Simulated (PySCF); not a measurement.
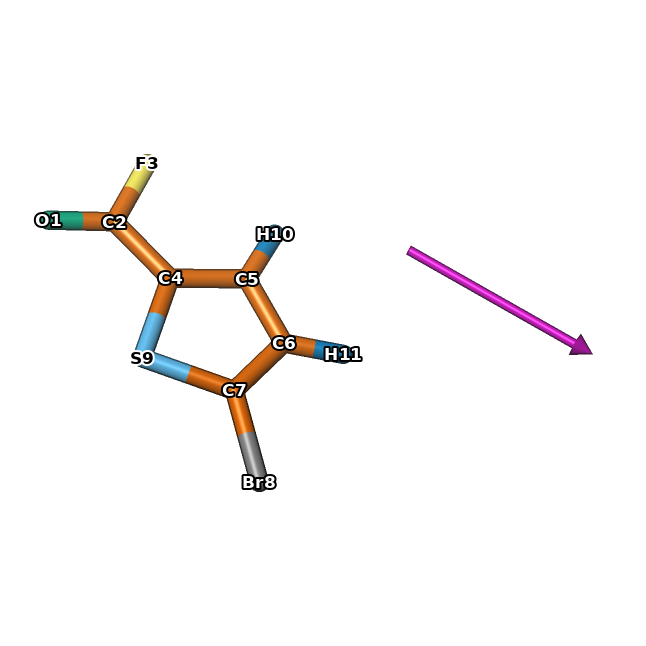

The arrow beside the molecule shows the direction of the dipole moment, from the negative to the positive end (its length means nothing). Computed geometry: GFN2-xTB optimisation. No frequency run is at hand to confirm it as a minimum. Properties computed with B3LYP/pcJ-1 (pcSseg-1 on Br), gas phase (PySCF 2.14.0).

> Estimate the dipole moment.

3.78 D; it points from the side of O1 to the side of Br8, H11 (the outermost atoms at the two ends).

The geometry is semi-empirical. Around Br such bond lengths and angles can be off by a tenth of an ångström or more and by several degrees, and values that hang on the shape move with them.

Timing: the PySCF run behind this (11 atoms in its input) took 56 s of wall time on one thread of Arm Neoverse V1, with a peak memory of 1.1 GiB. The host was shared with other jobs, which can slow a run.
